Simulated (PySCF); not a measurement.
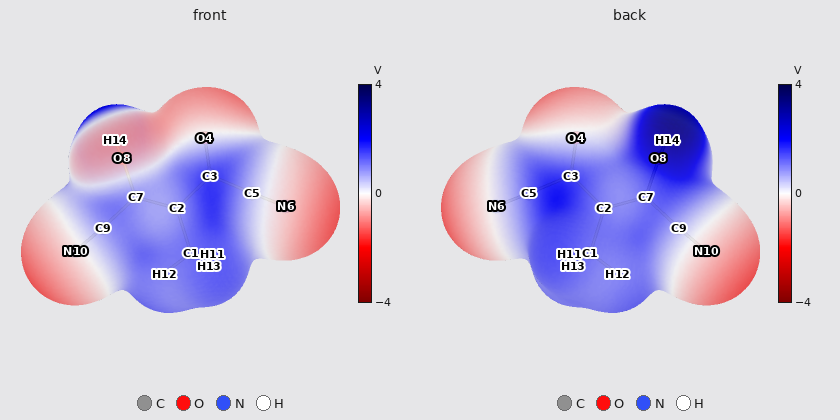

*C6H4N2O2. The electrostatic potential painted on the density surface at 0.002 e/bohr³, seen from the front and from behind; the colour scale runs from red (negative) to blue (positive).*

Geometry: GFN2-xTB.

All numbers below come from PBE0/pcSseg-1, SCF density, gas phase, non-relativistic in PySCF.

```xyz
14

C    -0.1341   -1.3513    0.5440
C    -0.0531    0.0443    0.0154
C    -1.2010    0.9461    0.2591
O    -1.1687    2.1536    0.2114
C    -2.4243    0.2363    0.6152
N    -3.3973   -0.2988    0.8905
C     1.0233    0.5120   -0.6623
O     1.0520    1.7170   -1.2909
C     2.1747   -0.3116   -0.8467
N     3.1297   -0.9277   -0.9946
H    -0.3617   -1.3436    1.6098
H     0.8009   -1.8829    0.3854
H    -0.9351   -1.8955    0.0425
H     1.4947    2.4022   -0.7788
```

Q: Describe the electrostatic potential map.

A: The most negative region (about −1.3 V) lies over N6 and N10, the most positive (about +3.2 V) over H14.

Time and hardware: the PBE0/pcSseg-1 NMR shielding run behind this (14 atoms in its input) needed 33 s on one thread of Arm Neoverse V1, with a peak memory of 0.9 GiB. The host was shared, so the time is rough.
